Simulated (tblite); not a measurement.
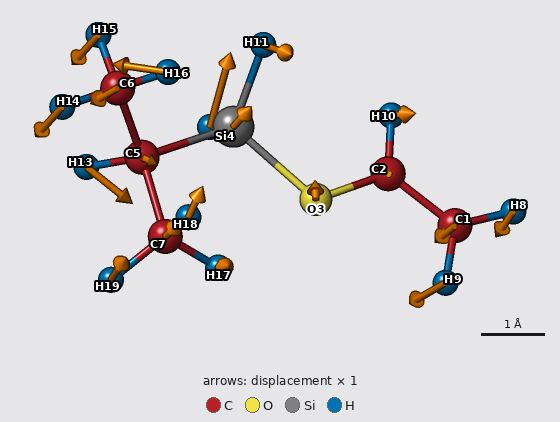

A relaxation of C$_{5}$H$_{12}$OSi. The starting structure is drawn; orange arrows show the displacements, at their true length. The two geometries are superimposed by the best rigid fit.

The picture is a ball-and-stick view, seen at a tilt.

Computed with GFN2-xTB geometry optimisation, gas phase (tblite). 

**Which element moves most?**

Hydrogen: up to 1.44 Å, against 0.74 Å for carbon.

**What did the optimiser do to the structure, and how much energy did it gain?**

Over 209 geometry steps the energy falls by 18.7 kcal/mol. The atom that moves furthest after the best rigid fit is an H atom (1.44 Å). Largest moves by element: H 1.44 Å, C 0.74 Å, Si 0.61 Å, O 0.38 Å. Near-neighbour distances that change, for instance: O–Si 1.771 → 1.628 Å, C–O 1.402 → 1.347 Å, C–C 1.357 → 1.321 Å, C–H 1.118 → 1.090 Å. Among the angles between lasting bonds that change: C–O–Si 112.8° → 130.4°, O–Si–C 111.5° → 103.3°, O–C–H 121.8° → 115.6°. Among other motions, groups turn about C–Si by about 60°, C–C by about 35°.

Timing: the GFN2-xTB geometry optimisation behind this (19 atoms in its input) took 1.5 s (wall time) on one thread of Arm Neoverse V1, with a peak memory of 0.18 GiB. The host was shared with other jobs, which can slow a run.
